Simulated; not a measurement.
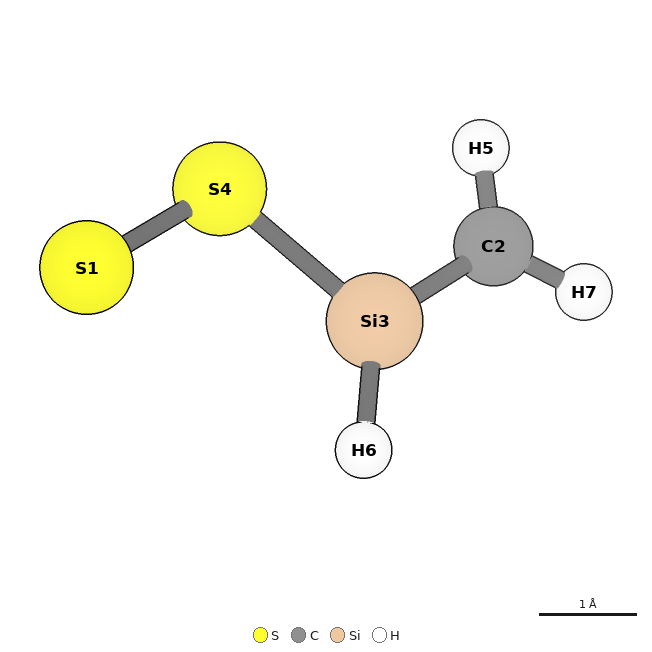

Orthographic view with a scale bar. State: charge +1, singlet. Computed geometry: PBE0-D4/def2-TZVP optimisation. No frequency run is at hand to confirm it as a minimum.

Write Cartesian coordinates in Å in the frame of the picture: x to the right, y up, z towards the viewer, origin at the mean of the atomic positions.

```xyz
7
CH3S2Si
S   -2.96   0.06   1.45
C    1.26   0.28  -0.75
Si   0.03  -0.50   0.19
S   -1.58   0.88   0.43
H    1.13   1.30  -1.10
H   -0.08  -1.83   0.79
H    2.20  -0.19  -1.02
```

Cost: the PBE0-D4/def2-TZVP run behind this (7 atoms in its input) took 2.1 min on 2 threads of Arm Neoverse V1. The host was shared, and the program was a development build.
